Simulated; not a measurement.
# Simulated STM of Al(110)-(3x1)-Cu surface alloy, part 2 of 3

What would an STM show on Al(110)-(3x1)-Cu surface alloy at several biases?

Plane-wave DFT, PBE, built-in PAW (the session's first sound run).

So far, work function, upper face (eV): step 2 (relaxing the slab) 4.17.

### Step 3. Band densities for the images

This step: plane-wave DFT, PBE, built-in PAW; Tersoff-Hamann images.

In the Tersoff-Hamann model the current follows the density of the states between the Fermi level and the bias, at the tip's place. That density is a faint tail, so the mesh is dense, empty bands are added and converged tightly, and narrow windows give the spectrum.

Contents of input.yaml:

```yaml
crystal:
  lattice:
    - [4.05, 0.0, 0.0]
    - [0.0, 8.5913473914, 0.0]
    - [0.0, 0.0, 23.2035649276]
  atoms:
    - { symbol: Al, position: [0.0, 1.7e-09, 0.3663230209] }
    - { symbol: Al, position: [0.0, 0.3333333317, 0.3663230209] }
    - { symbol: Al, position: [0.0, 0.6666666667, 0.3663230209] }
    - { symbol: Al, position: [0.5, 0.1666666667, 0.4280329882] }
    - { symbol: Al, position: [0.5, 0.5000000017, 0.4280329882] }
    - { symbol: Al, position: [0.5, 0.8333333317, 0.4280329882] }
    - { symbol: Al, position: [0.0, -0.0015621045, 0.4873353728] }
    - { symbol: Al, position: [0.0, 0.3348954379, 0.4873353728] }
    - { symbol: Al, position: [0.0, 0.6666666667, 0.4856733287] }
    - { symbol: Al, position: [0.5, 0.1666666667, 0.5495005046] }
    - { symbol: Al, position: [0.5, 0.50420455, 0.5543115274] }
    - { symbol: Al, position: [0.5, 0.8291287833, 0.5543115274] }
    - { symbol: Al, position: [0.0, -0.0034388564, 0.6061924925] }
    - { symbol: Al, position: [0.0, 0.3367721897, 0.6061924925] }
    - { symbol: Cu, position: [0.0, 0.6666666667, 0.5912118902] }
kpoints:
  mp_grid: { grid: [16, 8, 1] }
hamiltonian:
  xc: pbe
scf:
  occupations: { method: fermi_dirac, width: 0.05 }
  convergence: { dr2_threshold: 1.0e-09 }
  n_extra_bands: 30
efield:
  axis: 3
  dipole_correction: true
  ramp_position: 0.97
  ramp_width: 0.06
output:
  band_densities:
    - { e_range: [-0.3, 0] }
    - { e_range: [-1.0, 0] }
    - { e_range: [-2.0, 0] }
    - { e_range: [0, 0.3] }
    - { e_range: [0, 1.0] }
    - { e_range: [0, 2.0] }
    - { e_range: [-2.0, -1.8] }
    - { e_range: [-1.8, -1.6] }
    - { e_range: [-1.6, -1.4] }
    - { e_range: [-1.4, -1.2] }
    - { e_range: [-1.2, -1.0] }
    - { e_range: [-1.0, -0.8] }
    - { e_range: [-0.8, -0.6] }
    - { e_range: [-0.6, -0.4] }
    - { e_range: [-0.4, -0.2] }
    - { e_range: [-0.2, 0.0] }
    - { e_range: [0.0, 0.2] }
    - { e_range: [0.2, 0.4] }
    - { e_range: [0.4, 0.6] }
    - { e_range: [0.6, 0.8] }
    - { e_range: [0.8, 1.0] }
    - { e_range: [1.0, 1.2] }
    - { e_range: [1.2, 1.4] }
    - { e_range: [1.4, 1.6] }
    - { e_range: [1.6, 1.8] }
    - { e_range: [1.8, 2.0] }
  band_residual_tolerance: 0.0001
  dos: { projected: true, e_range: [-5, 4] }
  write_potential: true
  write_density: true
  volumetric_format: npy
```

On the command line:

```bash
dft run input.yaml --threads 4 --pin off --max-ram 6144MiB --backend cpu --events-out ev --progress --plain --runs-dir out
```

Numbers of over 12 decimals in the logs are rounded to 6 here.

Log:

```text
[...]
Crystal: 15 atoms, lattice volume = 807.367 Å³
Basis set: ecut = 420 eV, 15773 PW (Γ)
Bands: 61, of which v1, the nominal top of the filled ones, is band 31 counted from 1 (30 counted from 0)
Symmetry: 4 space group operations
[...]
k-points: 45 of 128
[...]
SCF iter   1: F=—  HF=-14146.204177 eV  |F-HF|=—  |Δ(HF+E_count)|=         —  Δρ=1.24e-3  dr2=4.80e-2  ethr=1.77e-3  p=-0.025 e·Å  D=-5.70e-3 V/Å  ΔV_dip=0.13 eV  dr2_dipole=3.10e-3  V_vac-E_F(+/−)=4.15/4.02 eV  ⟨swp⟩=8.3  Hψ=14806  notcnv=0  defer=582
[...]
SCF iter  10: F=-14146.202533 eV  HF=-14146.202533 eV  |F-HF|=6.20e-10  |Δ(HF+E_count)|=  2.47e-10  Δρ=1.13e-7  dr2=8.50e-11  ethr=1.64e-12  p=-0.033 e·Å  D=-7.32e-3 V/Å  ΔV_dip=0.17 eV  dr2_dipole=1.29e-13  V_vac-E_F(+/−)=4.21/4.04 eV  ⟨swp⟩=28.5  Hψ=23141  notcnv=0
SCF 1 converged in 10 iterations: F = -14146.202533 eV  dr2 = 8.50e-11
[...]
WARN: The output density's exchange-correlation potential varies sharply where the density is thin. Do not read a vacuum level from v_tot or v_xc, or from such a field of the output density. On a cell that repeats whose density bears no net charge and no dipole along the vacuum's axis use v_es (v_loc + v_h of the components); under efield.dipole_correction with no amplitude use v_es + v_field, which holds any externa [...]
SCF converged after 10 iterations
Free energy (F): -14146.202533 eV
[...]
Internal energy: -14146.152464 eV  (E = F + TS)
E sigma→0 (E₀):  -14146.177499 eV
Entropy (-TS):   -0.050069 eV (-3.338 meV/atom)
Fermi energy:    -0.306697 eV
Dipole field:    D = -0.007321 V/Å  (p = -0.032665 e·Å, saw-weighted, corrected)
Work function:   Φ+ = 4.2059 eV   Φ− = 4.0361 eV
[...]
--- Band table (eV; the first three rows and the last of 45) ---
  k-point 0: bands = [... 27 lower, -0.7394, -0.7274, -0.6252, -0.4642, 0.5828, 0.7231, 0.9203, 0.9550, ... 26 higher]
  k-point 1: bands = [... 27 lower, -0.8023, -0.4654, -0.2172, -0.0302, 0.3186, 0.5538, 0.5541, 0.7717, ... 26 higher]
  k-point 2: bands = [... 27 lower, -0.5986, -0.3276, -0.0388, 0.0606, 0.1566, 0.3336, 0.5808, 0.8676, ... 26 higher]
  k-point 44: bands = [... 27 lower, -2.4564, -1.6404, -1.1904, -1.1495, -0.5924, 0.3489, 0.5098, 0.5347, ... 26 higher]
--- Band densities, each state counted as filled ---
  window                                       electrons  max residual (eV)  cut levels
  e_range: [-0.3, 0]                            2.062500             6.8e-6           0
  e_range: [-1, 0]                              6.671875             6.8e-6           0
  e_range: [-2, 0]                             13.015625             6.8e-6           0
  e_range: [0, 0.3]                             1.703125             1.8e-5           0
  e_range: [0, 1]                               6.937500             4.9e-5           0
  e_range: [0, 2]                              14.828125             4.9e-5           0
  e_range: [-2, -1.8]                           1.437500             4.6e-6           0
  e_range: [-1.8, -1.6]                         1.484375             4.5e-6           0
  e_range: [-1.6, -1.4]                         1.406250             4.6e-6           0
  e_range: [-1.4, -1.2]                         1.062500             3.7e-6           0
  e_range: [-1.2, -1]                           0.953125             2.8e-6           0
  e_range: [-1, -0.8]                           1.390625             4.6e-6           0
  e_range: [-0.8, -0.6]                         0.875000             4.5e-6           0
  e_range: [-0.6, -0.4]                         1.609375             4.7e-6           0
  e_range: [-0.4, -0.2]                         1.578125             4.4e-6           0
  e_range: [-0.2, 0]                            1.218750             6.8e-6           0
  e_range: [0, 0.2]                             1.265625             1.7e-5           0
  e_range: [0.2, 0.4]                           0.921875             2.3e-5           0
  e_range: [0.4, 0.6]                           1.375000             2.8e-5           0
  e_range: [0.6, 0.8]                           1.359375             4.5e-5           0
  e_range: [0.8, 1]                             2.015625             4.9e-5           0
  e_range: [1, 1.2]                             1.609375             4.6e-5           0
  e_range: [1.2, 1.4]                           1.828125             2.8e-5           0
  e_range: [1.4, 1.6]                           1.281250             3.2e-5           0
  e_range: [1.6, 1.8]                           1.718750             3.2e-5           0
  e_range: [1.8, 2]                             1.453125             3.0e-5           0
```

The job ended after 54 s (4 threads of Intel Xeon Platinum 8488C (Sapphire Rapids), shared host; peak memory 3 GiB).

The column dr2 measures how far the density is from self-consistency, as an energy; F and HF (Harris–Foulkes) agree once it is small.

Numbers from this step:

```
energy at zero smearing        : -14146.1775 eV
work function, upper face      : 4.206 eV
work function, lower face      : 4.036 eV
dipole along the normal        : -0.03267 e·Å
decay constant at -0.3 V       : 1.051 Å⁻¹
decay constant at -1 V         : 1.097 Å⁻¹
decay constant at -2 V         : 1.147 Å⁻¹
decay constant at +0.3 V       : 1.085 Å⁻¹
decay constant at +1 V         : 1.032 Å⁻¹
decay constant at +2 V         : 1.009 Å⁻¹
step between the vacuum levels : 0.1699 eV
```

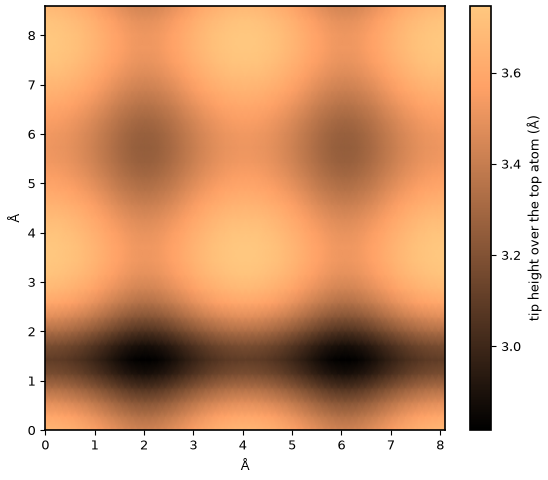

Tip height over the top atom over a1 and a2. Constant current at the density 2.382e-05 e/Å^3, sample bias +0.3 V. The cell is repeated, with its origin at the lower left corner.

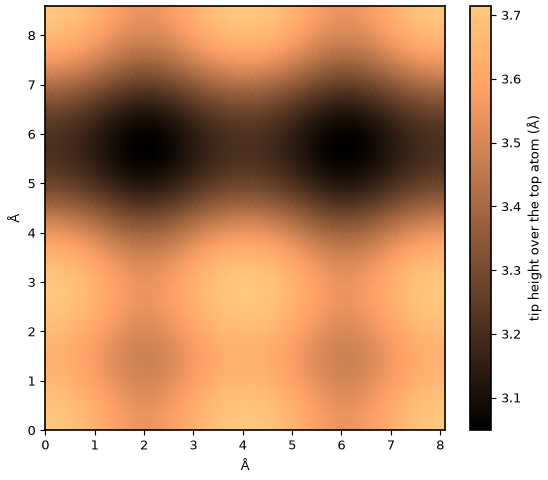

Tip height over the top atom over a1 and a2. Constant current at the density 1.585e-04 e/Å^3, sample bias +1 V. The cell is repeated, with its origin at the lower left corner.

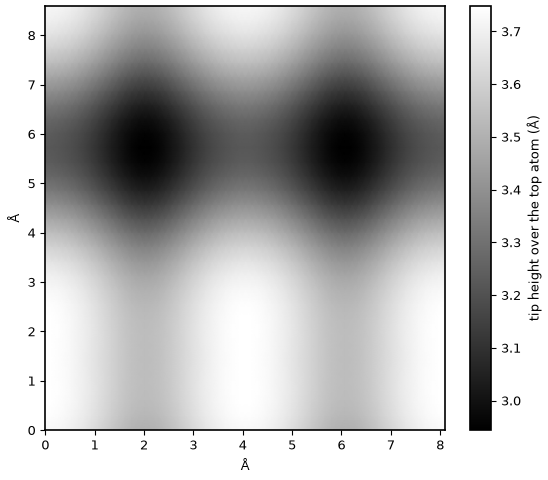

Tip height over the top atom over a1 and a2. Constant current at the density 5.652e-05 e/Å^3, sample bias -0.3 V. The cell is repeated, with its origin at the lower left corner.

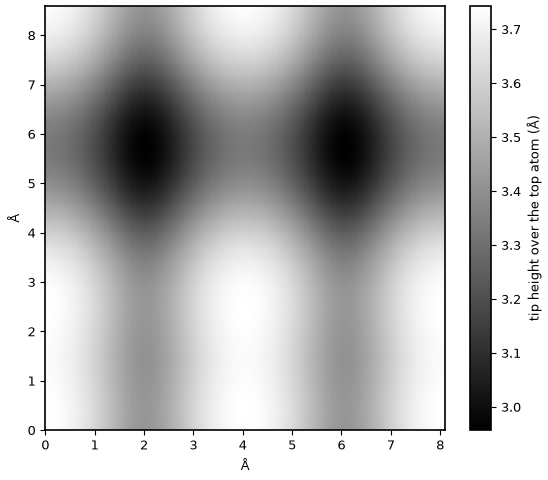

Tip height over the top atom over a1 and a2. Constant current at the density 1.325e-04 e/Å^3, sample bias -2 V. The cell is repeated, with its origin at the lower left corner.

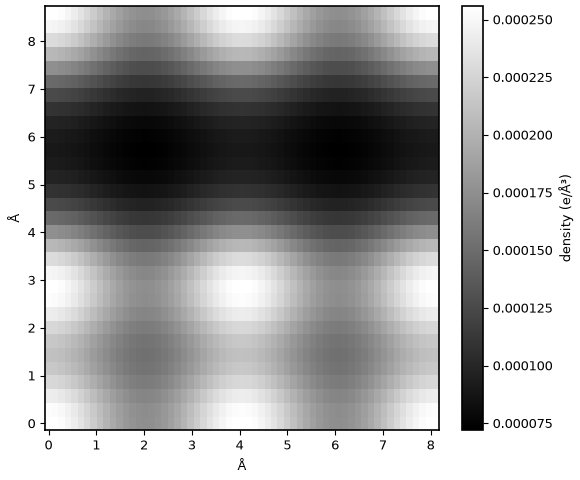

Density over a1 and a2. Constant height 3.5 Å over the top atom, sample bias +1 V. The cell is repeated, with its origin at the lower left corner.

Table of local density of states 4 A over the top atom by energy, zero at the Fermi level; values in e/(Å³ eV):

| energy (eV) | mean over the cell | over Cu (atom 15) | over Al (atom 13) |
| --- | --- | --- | --- |
| -1.90 | 7.4e-6 | 7.6e-6 | 1.1e-5 |
| -1.70 | 1.2e-5 | 1.1e-5 | 2.0e-5 |
| -1.50 | 1.1e-5 | 7.7e-6 | 2.5e-5 |
| -1.30 | 6.9e-6 | 5.0e-6 | 1.1e-5 |
| -1.10 | 7.2e-6 | 6.4e-6 | 1.3e-5 |
| -0.90 | 8.4e-6 | 1.2e-5 | 1.4e-5 |
| -0.70 | 9.5e-6 | 8.9e-6 | 1.6e-5 |
| -0.50 | 3.6e-5 | 1.8e-5 | 6.3e-5 |
| -0.30 | 6.3e-5 | 2.6e-5 | 1.0e-4 |
| -0.10 | 4.9e-5 | 3.7e-5 | 6.9e-5 |
| 0.10 | 1.9e-5 | 1.8e-5 | 2.7e-5 |
| 0.30 | 3.1e-5 | 3.2e-5 | 4.1e-5 |
| 0.50 | 5.2e-5 | 2.2e-5 | 7.7e-5 |
| 0.70 | 6.7e-5 | 1.6e-5 | 1.1e-4 |
| 0.90 | 1.2e-4 | 8.0e-5 | 1.7e-4 |
| 1.10 | 9.1e-5 | 7.9e-5 | 1.5e-4 |
| 1.30 | 1.1e-4 | 8.6e-5 | 2.0e-4 |
| 1.50 | 7.5e-5 | 7.6e-5 | 1.2e-4 |
| 1.70 | 7.7e-5 | 6.1e-5 | 1.3e-4 |
| 1.90 | 7.7e-5 | 4.3e-5 | 1.2e-4 |

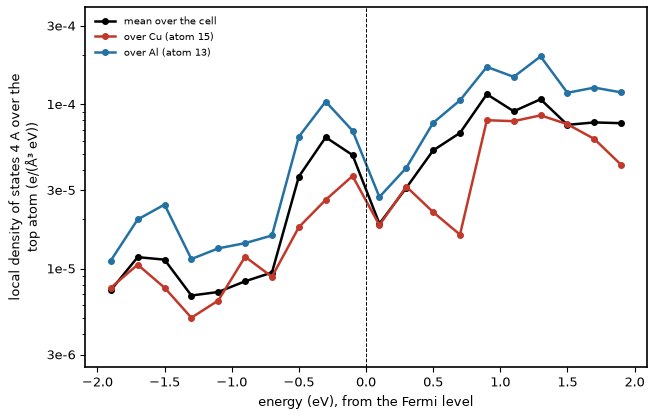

Local density of states 4 A over the top atom, plotted against energy.

States from -0.3 to 0 eV. The planar mean of the window's density by height over the top atom:

| height over the top atom (Å) | planar mean of the window's density (e/Å³) |
| --- | --- |
| 1.50 | 0.00255 |
| 1.75 | 0.00169 |
| 2.00 | 0.00108 |
| 2.25 | 6.8e-4 |
| 2.50 | 4.2e-4 |
| 2.75 | 2.6e-4 |
| 3.00 | 1.6e-4 |
| 3.25 | 9.4e-5 |
| 3.50 | 5.7e-5 |
| 3.75 | 3.4e-5 |
| 4.00 | 2.0e-5 |
| 4.25 | 1.2e-5 |
| 4.50 | 6.9e-6 |
| 4.75 | 4.0e-6 |
| 5.00 | 2.3e-6 |
| 5.25 | 1.4e-6 |
| 5.50 | 7.9e-7 |
| 5.75 | 4.6e-7 |
| 6.00 | 2.6e-7 |
| 6.25 | 1.5e-7 |
| 6.50 | 8.9e-8 |
| 6.75 | 5.2e-8 |
| 7.00 | 3.0e-8 |
| 7.25 | 1.8e-8 |

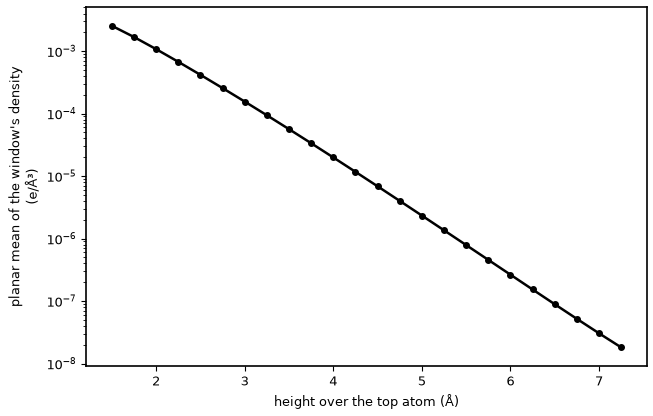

Planar mean of the window's density, plotted against height over the top atom.

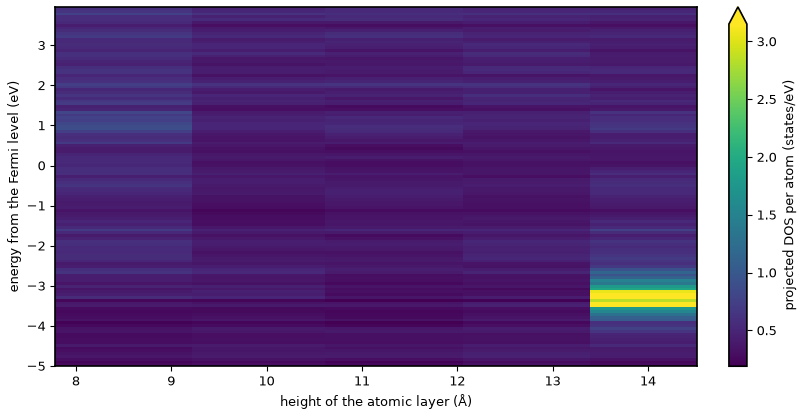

Projected DOS per atom over height of the atomic layer and energy from the Fermi level. Layers: Al3 Al3 Al3 Al3 Al2Cu from below.

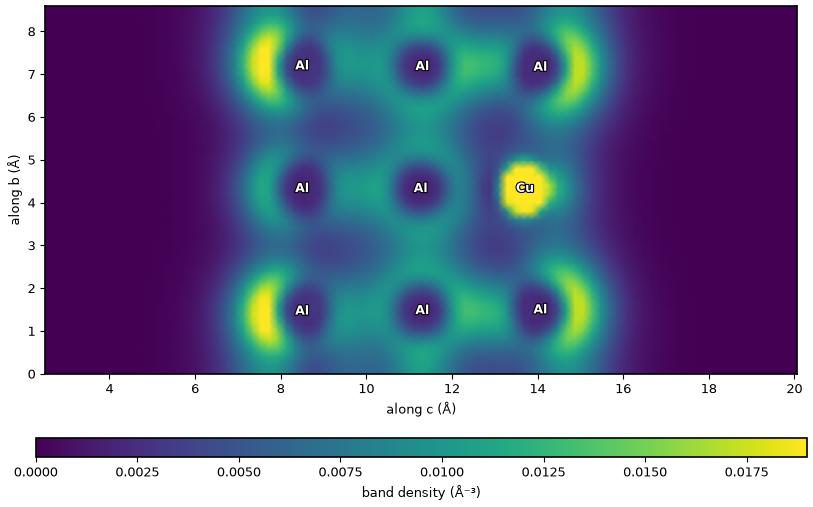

Band density in the cb plane at fractional x = 0.000, with atoms of Al and Cu within 0.2 Å of it. The map starts off the cell's origin, so that atoms lie inside it. The far vacuum is left out of the map.

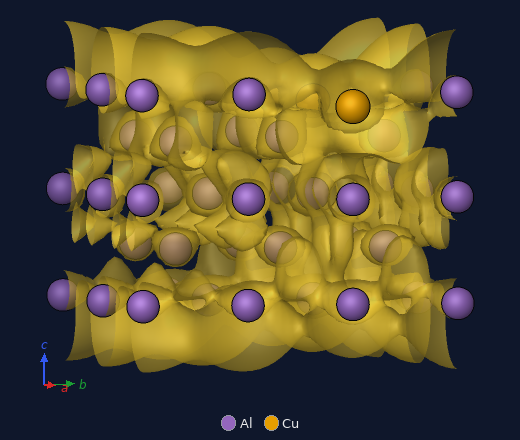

Surface of band density = 0.0061 Å⁻³, which holds about 70 % of the integral of its size. 2×1×1 cells are drawn.

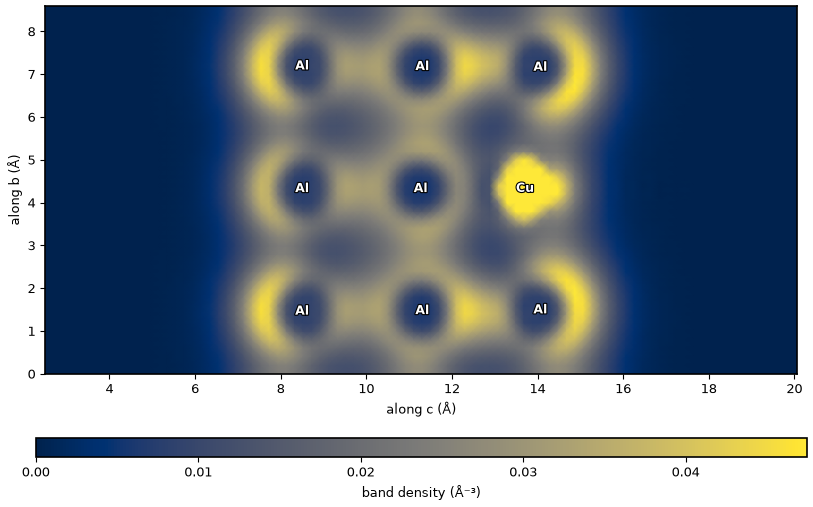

Band density in the cb plane at fractional x = 0.000, with atoms of Al and Cu within 0.2 Å of it. The map starts off the cell's origin, so that atoms lie inside it. The far vacuum is left out of the map.

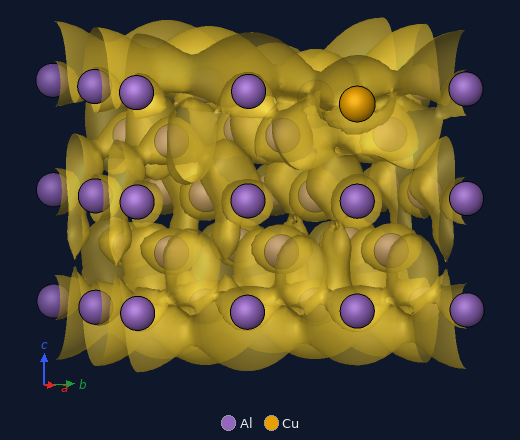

Surface of band density = 0.021 Å⁻³, which holds about 70 % of the integral of its size. 2×1×1 cells are drawn.

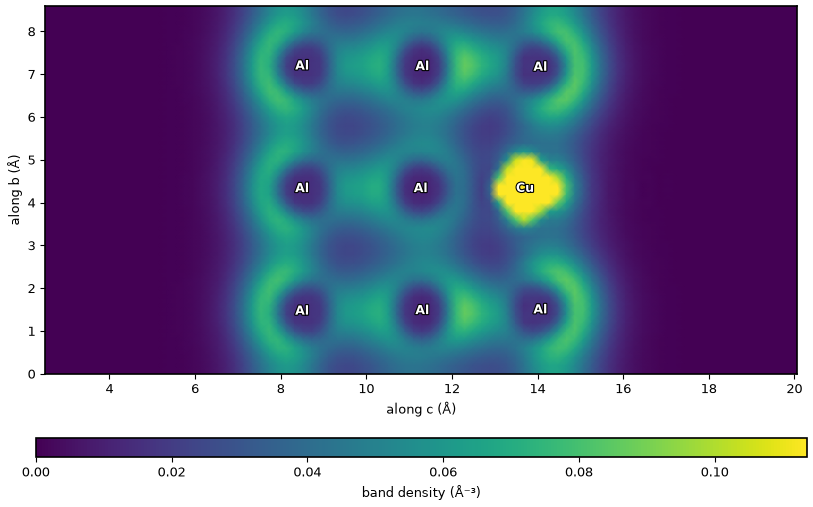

Band density in the cb plane at fractional x = 0.000, with atoms of Al and Cu within 0.2 Å of it. The map starts off the cell's origin, so that atoms lie inside it. The far vacuum is left out of the map.

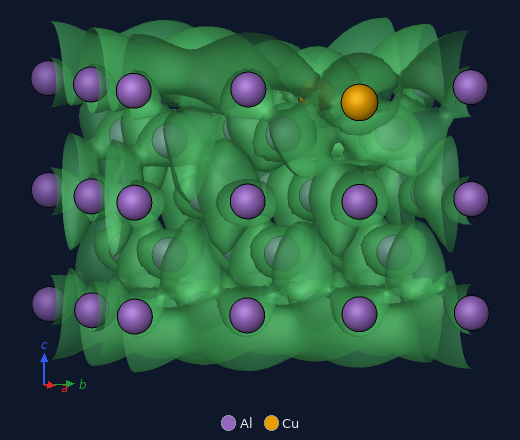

Surface of band density = 0.042 Å⁻³, which holds about 70 % of the integral of its size. 2×1×1 cells are drawn.

By hand: a state at energy E under a flat barrier decays with κ = 0.512 √(barrier in eV) Å⁻¹. For the window at +0.3 V the mean barrier is 4.21 − (+0.15) = 4.06 eV, so κ = 1.03 Å⁻¹ for states at the zone centre; the fit gives 1.09 Å⁻¹. It is larger, as for states with momentum along the surface, which decay faster.

Over the biases and setpoints the corrugation runs from 0.62 to 0.93 Å.

(Continued in part 3 of 3.)

[Logs are printed without paths, hosts, clocks, repeated set-up lines and the standing remarks that a program may print on its own settings, such as how far it seeks lower states.]

[Hosts, paths, dates, database ids (printed as entryN), source tags and the programs' standing remarks are cut or masked in the printed files.]
